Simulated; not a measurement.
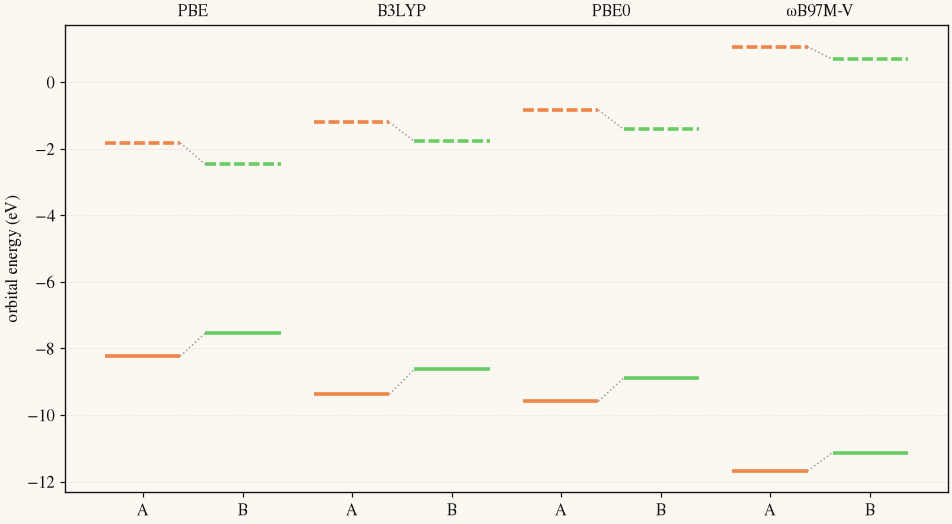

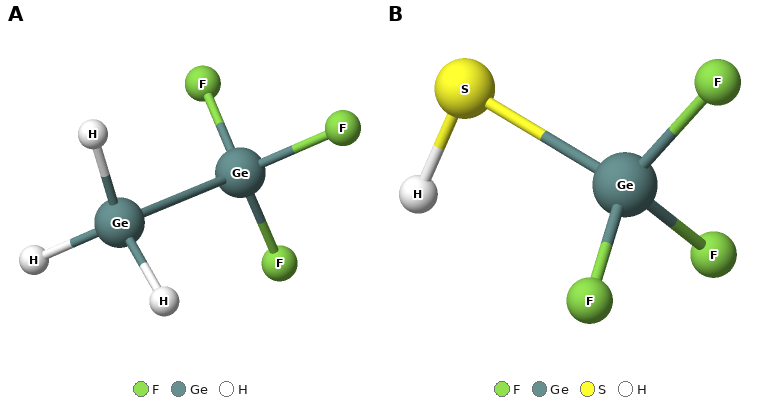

One change: A, Ge₂H₃F₃ (SMILES [F][Ge]([F])([F])[GeH3]), becomes B, GeHSF₃ (SMILES [F][Ge]([F])([F])[SH]). GeH₃ on Ge is replaced by SH. HOMO (solid) and LUMO (dashed) computed in def2-TZVPP at PBE0-D4/def2-TZVP geometries, both minima by their frequencies, gas phase. Empty levels above zero depend strongly on the basis.

Question: What does the change do to HOMO and LUMO?

Answer: PBE: the HOMO rises by 0.69 eV, the LUMO falls by 0.64 eV, and the separation goes from 6.41 to 5.07 eV. B3LYP: the HOMO rises by 0.75 eV, the LUMO falls by 0.57 eV, and the separation goes from 8.18 to 6.85 eV. PBE0: the HOMO rises by 0.70 eV, the LUMO falls by 0.58 eV, and the separation goes from 8.76 to 7.48 eV. ωB97M-V: the HOMO rises by 0.56 eV, the LUMO falls by 0.38 eV, and the separation goes from 12.75 to 11.81 eV.

Question: Do the functionals agree on the effect?

Answer: They agree on the direction for both levels; the HOMO shift lies between 0.56 and 0.75 eV and the LUMO shift between −0.64 and −0.38 eV, while the separations themselves differ by up to 6.7 eV between functionals.
